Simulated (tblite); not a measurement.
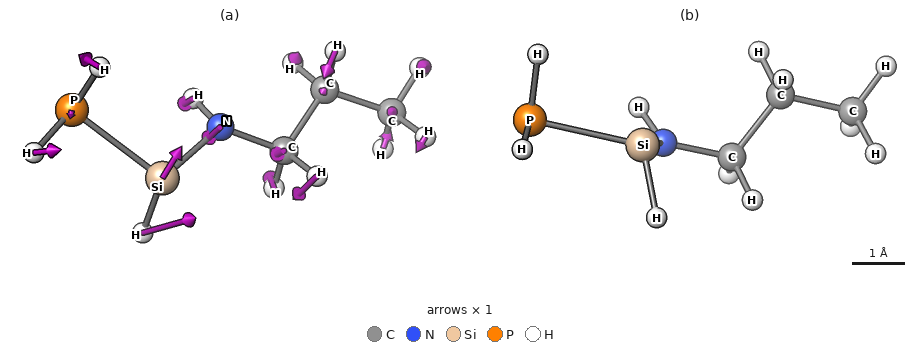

The structure of C3H11NPSi (multiplicity 2) before (left) and after (right) a relaxation, at one scale. The purple arrows give the displacements, at their true length.

The picture is a ball-and-stick view, seen at a tilt.

These are results of GFN2-xTB geometry optimisation, gas phase in tblite 0.8.0, not measurements. 

Summarise the run.

Answer. The largest move after the best rigid fit is that of an H atom, 1.84 Å. By element the largest moves are H 1.84 Å, N 0.83 Å, Si 0.77 Å, C 0.64 Å, P 0.19 Å. Near-neighbour distances that change, for instance: H–P 1.416 → 1.380 Å, P–Si 2.208 → 2.236 Å, N–Si 1.698 → 1.725 Å, C–H 1.111 → 1.093 Å. Among the angles between lasting bonds that change: Si–N–H 107.0° → 117.5°, Si–P–H 97.9° → 92.9°, P–Si–H 107.5° → 112.0°. Among other motions, groups turn about P–Si by about 35°. After 160 geometry steps the energy has fallen by 32.6 kJ/mol. The run took 0.94 s on 1 thread of Arm Neoverse V2, on a shared host.
